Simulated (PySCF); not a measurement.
# C$_{6}$MoO$_{6}$ (Mo(CO)6): what the fields show

Input

```
{"job": {"xc": "PBE", "basis": {"default": "pcJ-1", "Mo": "dyall-v2z"}, "rel": "sf", "two": true, "kind": "hnmr"}, "charge": 0, "multiplicity": 1}
Mo     0.003536    -0.004049     0.001828
C     -0.017866    -0.015250     2.054487
O     -0.032658    -0.020854     3.195629
C      0.020972     0.009133    -2.050755
O      0.029198     0.017602    -3.191987
C      2.056437    -0.000812     0.020584
O      3.197656     0.000461     0.030897
C     -2.048881    -0.008812    -0.019362
O     -3.190106    -0.012626    -0.032973
C      0.000381     2.048553     0.013474
O     -0.002550     3.189834     0.020456
C      0.006478    -2.057051    -0.007892
O      0.008042    -3.198229    -0.012205
```

Command:

```sh
OMP_NUM_THREADS=1 python heavy_run.py task.json out
```

Geometry: PBE0-D3(BJ)/def2-SVP.

Level of theory: PBE/pcJ-1 Mo:dyall-v2z, SCF density, gas phase, X2C in PySCF 2.14.0.

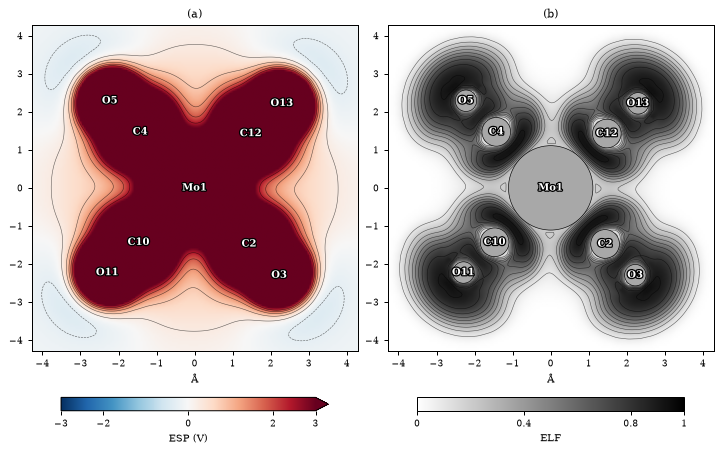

Figure 1. (a) electrostatic potential; (b) electron localisation function on the plane of atoms C4, Mo1 and C10. Grey discs cover the atomic cores in the ELF map.

Q: What do the fields say about this system?

A:
- The section cuts through Mo, C and O sites.
- C–O (1.14 Å): the ELF peaks at about 0.85 between the atoms; a multiple bond.
- C–Mo (2.05 Å): the ELF peaks at about 0.90 in the valence shell of C, 0.6 Å from its nucleus, and is about 0.20 at the midpoint.
- The ELF also peaks beside O3, O11, O13 and O5, away from the bonds: lone-pair regions.
- Outside the dense part of the molecule the potential is most negative (−0.4 V) near O3, O5, O11 and O13.

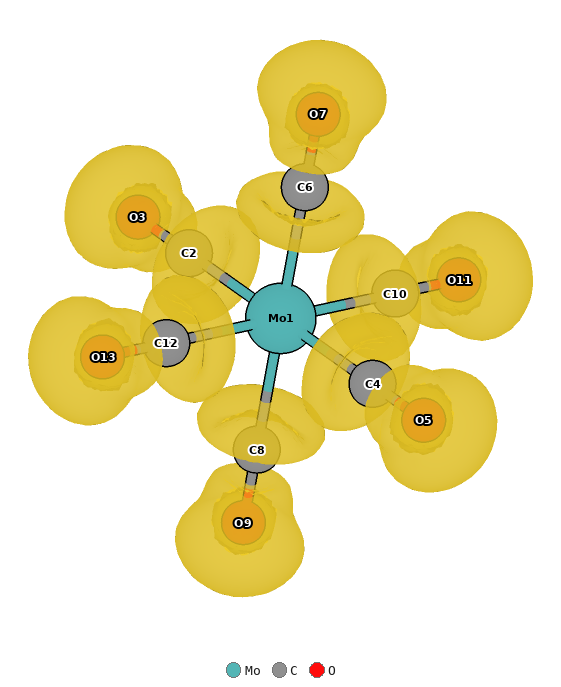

Figure 2. Isosurface of the electron localisation function at 0.75 (yellow), seen across its widest extent. Core shells and regions of very low density are left out.

Q: Describe the localisation domains.

A: At this value the surface marks out six lobes of the valence shell of C pointing towards Mo (polar bonds) and six regions on O in which the atom's valence shell and bonds are merged.

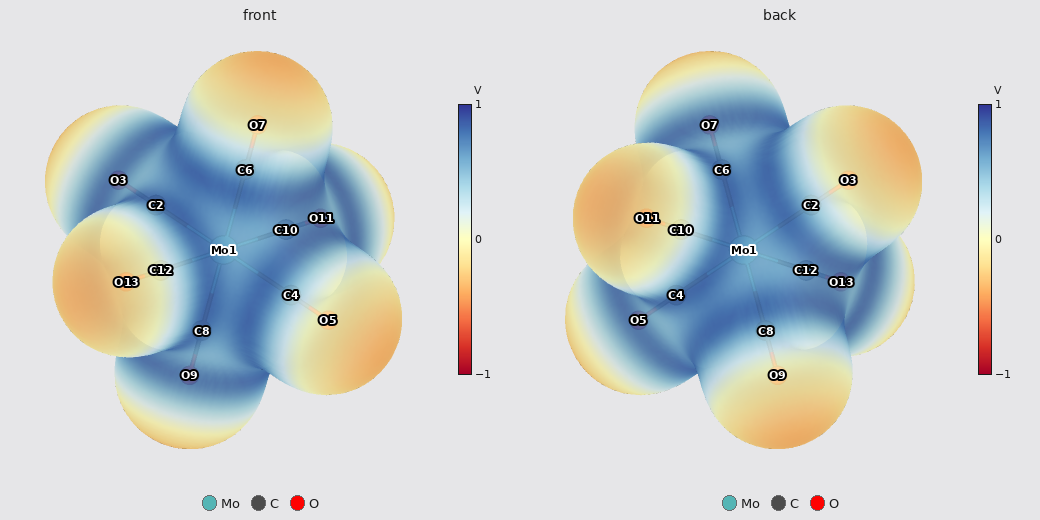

Figure 3. The electrostatic potential painted on the density surface at 0.002 e/bohr³, seen from the front and from behind; the colour scale runs from red (negative) to blue (positive).

Q: Describe the electrostatic potential map.

A: The most negative region (about −0.4 V) lies over the O atoms, the most positive (about +0.8 V) over the C atoms.

The PBE/pcJ-1 Mo:dyall-v2z NMR shielding run behind this (13 atoms in its input) took 6.5 min on one thread of Intel Xeon Platinum 8259CL, with a peak memory of 2.5 GiB. The host was shared, so the time is rough.
